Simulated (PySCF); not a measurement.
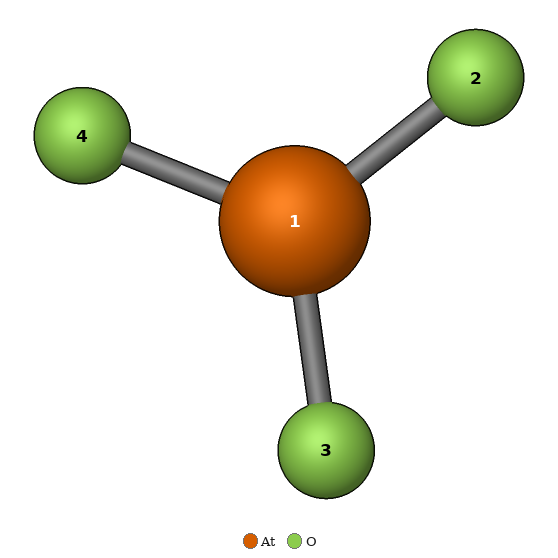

The atoms are numbered. State: charge +1, singlet. The computed structure is the end point of a PBE0/def2-TZVP with core potentials optimisation.

Which atoms are bonded, and how long are the bonds?

```csv
bond,length (Å)
At1–O2,1.858
At1–O3,1.858
At1–O4,1.858
```

This isn't the lowest structure that the search found: a singlet minimum of Cs symmetry lies 216 kJ/mol lower at the level of the geometry.

Timing: one of the runs behind this (4 atoms in its input) needed 22 s of wall time on 4 threads (processor not recorded).
